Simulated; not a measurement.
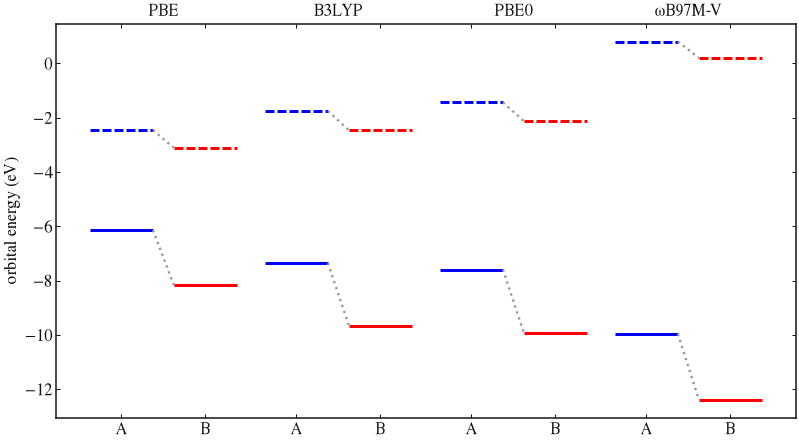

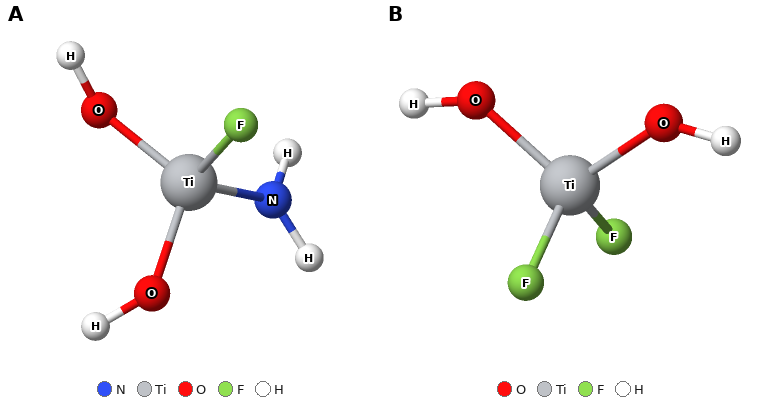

One change: A, TiNH₄O₂F (SMILES [NH2][Ti]([OH])([OH])[F]), becomes B, TiH₂O₂F₂ (SMILES [OH][Ti]([OH])([F])[F]). NH₂ on Ti is replaced by F. HOMO (solid) and LUMO (dashed) computed in def2-TZVPP at PBE0-D4/def2-TZVP geometries, both minima by their frequencies, gas phase. Empty levels above zero depend strongly on the basis.

What does the change do to HOMO and LUMO?

PBE: the HOMO falls by 2.04 eV, the LUMO falls by 0.65 eV, and the separation goes from 3.68 to 5.07 eV. B3LYP: the HOMO falls by 2.31 eV, the LUMO falls by 0.71 eV, and the separation goes from 5.60 to 7.20 eV. PBE0: the HOMO falls by 2.35 eV, the LUMO falls by 0.69 eV, and the separation goes from 6.16 to 7.81 eV. ωB97M-V: the HOMO falls by 2.42 eV, the LUMO falls by 0.61 eV, and the separation goes from 10.77 to 12.59 eV.

Do the functionals agree on the effect?

They agree on the direction for both levels; the HOMO shift lies between −2.42 and −2.04 eV and the LUMO shift between −0.71 and −0.61 eV, while the separations themselves differ by up to 7.5 eV between functionals.
